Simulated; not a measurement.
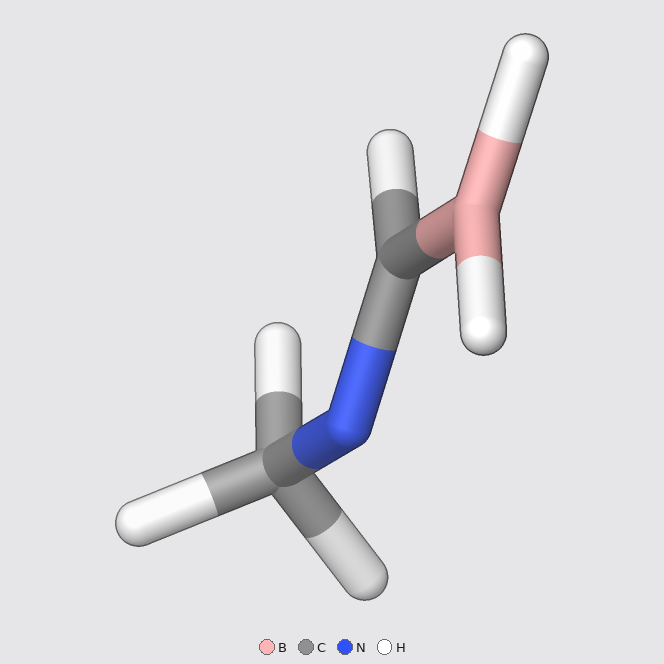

The picture shows the input geometry.

Input:

```yaml
crystal:
  periodic: [false, false, false]
  atoms:
    - {symbol: B, position_ang: [-1.061288, 1.311907, -1.204756]}
    - {symbol: C, position_ang: [0.007271, 0.432226, -0.498178]}
    - {symbol: N, position_ang: [-0.344282, -0.328654, 0.464459]}
    - {symbol: C, position_ang: [0.658584, -1.130736, 1.102936]}
    - {symbol: H, position_ang: [-0.752176, 2.033990, -2.107334]}
    - {symbol: H, position_ang: [-2.192549, 1.254377, -0.832363]}
    - {symbol: H, position_ang: [1.066327, 0.449808, -0.808808]}
    - {symbol: H, position_ang: [0.360906, -2.181625, 1.035619]}
    - {symbol: H, position_ang: [0.674228, -0.887059, 2.169674]}
    - {symbol: H, position_ang: [1.665879, -1.005333, 0.681654]}
basis:
  gaussian: {orbitals: def2-SVP}
hamiltonian: {xc: {name: r2SCAN}, dispersion: d3bjatm}
md: {timestep: 2 fs, n_steps: 50, ensemble: nve, temperature: 700, initial_velocities: maxwell_boltzmann, seed: 433}
```

Command:

```sh
dft run in.yaml --threads 2 --pin off --events-out ev --progress --plain --max-ram 4352MiB
```

Output (its end):

```
mean field -4330.10481480 eV, -159.1284168936 hartree, gradient 2.7e-5 eV, S^2 0.000000; 1 other end points of the search recorded, 0 dependent functions left out
the calculation of the forces begins
reference -4330.10482483 eV, -159.1284172619 hartree; 15, 15 occupied and 71, 71 virtual orbitals, 990 factors
md step    50: t =   100.00 fs  T =   455.3 K  F+E_penalty+E_count = -4330.14786591 eV  E_kin = 0.470786 eV  conserved = -4329.67707964 eV  (28 SCF iters, 3 dispersion substeps)
Total energy: -4330.14787594 eV, -159.1299993610 hartree
Atom 0 at    -1.073517     1.299414    -1.199957 Å, force    -0.623793     0.304313     0.588904 eV/Å
Atom 1 at     0.010464     0.468985    -0.500141 Å, force     0.833251    -0.120276    -1.365656 eV/Å
Atom 2 at    -0.336890    -0.348532     0.414816 Å, force     0.805424    -0.192968     1.808513 eV/Å
Atom 3 at     0.654664    -1.131987     1.148177 Å, force     0.291264    -0.384680    -0.167615 eV/Å
Atom 4 at    -0.730621     2.005855    -2.069254 Å, force     0.099972     0.530997    -0.869916 eV/Å
Atom 5 at    -2.196231     1.335604    -0.773237 Å, force    -0.123114    -0.153647    -0.082711 eV/Å
Atom 6 at     1.054033     0.583611    -0.968243 Å, force    -0.392992    -0.394792     1.063242 eV/Å
Atom 7 at     0.320231    -2.171185     1.087494 Å, force    -0.271798    -0.399991     0.150442 eV/Å
Atom 8 at     0.726925    -0.933013     2.268838 Å, force    -0.409449     0.276025    -1.221766 eV/Å
Atom 9 at     1.685367    -1.169607     0.715520 Å, force    -0.208765     0.535019     0.096563 eV/Å
Dipole moment:     0.358605    -0.170375     0.080898 e Å
```

The calculation finished and met its thresholds.

Timing: the run behind this (10 atoms in its input) took 82 s on 2 threads of Arm Neoverse V2. The host was shared, and the program was a development build.
